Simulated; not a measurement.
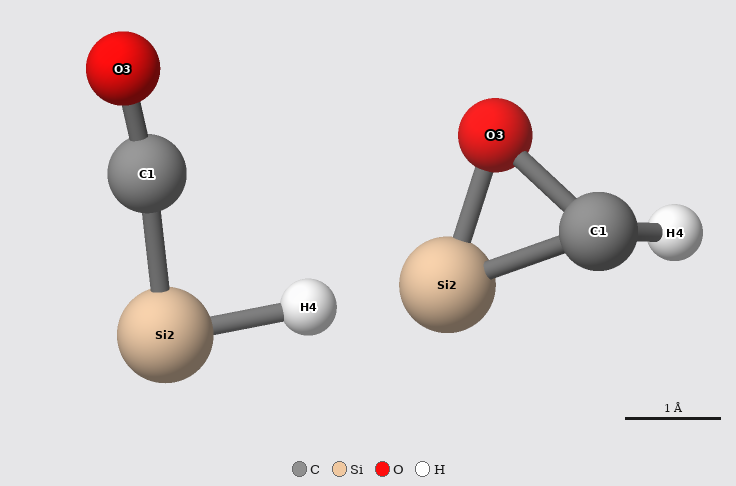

Two geometries of CHOSi (charge −1), drawn at one scale. One is the start of a relaxation, the other its converged end. A ball-and-stick model, seen face on.

These are results of UKS B3LYP/def2-SVP, not measurements. (collinear spin; force threshold 0.02 eV/Å; at most 50 steps)

Which of the two is the end point?

The left one is the relaxed one. The run was meant to prepare an end point of a later path (hydrogen shift) calculation, from a guessed geometry; whether the relaxed structure still is that end point isn't judged here. C1 moves most after the best rigid fit: 1.11 Å. Largest moves by element: C 1.11 Å, Si 1.05 Å, O 0.92 Å, H 0.81 Å. Near-neighbour distances that change, for instance: Si2–O3 1.663 → 2.968 Å, C1–H4 1.156 → 2.314 Å, Si2–H4 2.454 → 1.547 Å, C1–O3 1.585 → 1.189 Å. New bonds form: Si2–H4 (2.45 → 1.55 Å). Bonds break: C1–H4 (1.16 → 2.31 Å), Si2–O3 (1.66 → 2.97 Å). Bond angles that change, for instance: Si2–C1–O3 57.5° → 173.8°. Over 43 accepted moves (46 points after the start) the energy falls by 53.5 kcal/mol. Largest force component: 0.96 eV/Å at the start, 0.0067 eV/Å at the end. The line search rejected the trial steps at points 12, 19, 28 of the run, counted from 0.

Limits of the set-up: the basis has no diffuse functions, which an anion needs.

Cost: the B3LYP/def2-SVP relaxation behind this (4 atoms in its input) took 3.4 min of wall time on one thread of Arm Neoverse N1. The command was `dft run input.yaml --threads 1 --pin off --max-ram 2048MiB --backend cpu --events-out ev --progress --plain --runs-dir out`. The host was shared with other jobs. The program was a development build.
